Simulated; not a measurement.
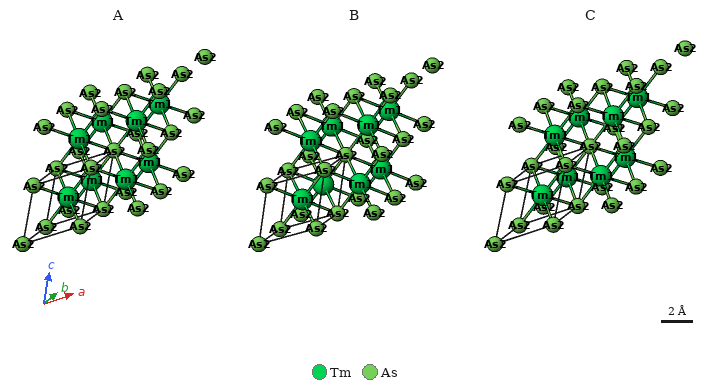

3 geometries from one relaxation of solid TmAs (a generated structure, set up in R-3m) (coarse preliminary run), in shuffled order. Style: ball-and-stick. Shown: the cell of the calculation, repeated 2 × 2 × 2 with one cell outlined, slightly off an axis.

Method: DFT PBE, scalar-relativistic, plane waves, PAW; 4f electrons in the core of a trivalent norm-conserving potential. Settings: plane-wave cutoff 690 eV; k-point mesh 6 × 6 × 6; occupations gaussian; smearing width 0.1 eV; no spin polarisation; cell and atoms relaxed; force threshold 0.04 eV/Å; at most 70 steps.

Order the frames from highest to lowest energy.

Answer. B, A, C. They are steps 0, 1, 6, at +0.187 eV per cell of the calculation, +29.6 meV per cell of the calculation relative to the last. The atoms keep their places relative to the cell (all moves are under 0.005 Å). The drawn cell changes as follows: a = b = c 3.919 → 4.057 Å (+3.5 %), α 66.9° → 60.0°, β 66.9° → 60.0°, γ 66.9° → 60.0°; the volume changes by −3.2 %. Among the contacts that change: Tm1–As2 2.916 → 2.870 Å. Bond angles that change, for instance: Tm1–As2–Tm1 84.4° → 90.0°, As2–Tm1–As2 95.6° → 90.0°, Tm1–As2–Tm1 95.6° → 90.0°. The space group (tolerance 0.01 Å) goes from R-3m (No. 166) to Fm-3m (No. 225). Over 4 accepted moves (6 points after the start) the energy falls by 0.187 eV per cell of the calculation. All forces vanish by symmetry, so only the cell relaxes. The pressure goes from −3.13 to 0.01 GPa. At 2 points the geometry stayed and the basis and grid were re-selected for the new cell (energy shift of 4.8 meV per cell of the calculation at most each time).

Cost: the PBE cell relaxation behind this (2 atoms in its input) needed 47 s (wall time) on one thread of Intel Xeon at 2.5 GHz (Skylake/Cascade Lake), with a peak memory of 0.38 GiB. Launch command: `dft run input.yaml --threads 1 --pin off --max-ram 2560MiB --backend cpu --events-out ev --progress --plain --runs-dir out`. The host was shared, and the program was a development build.
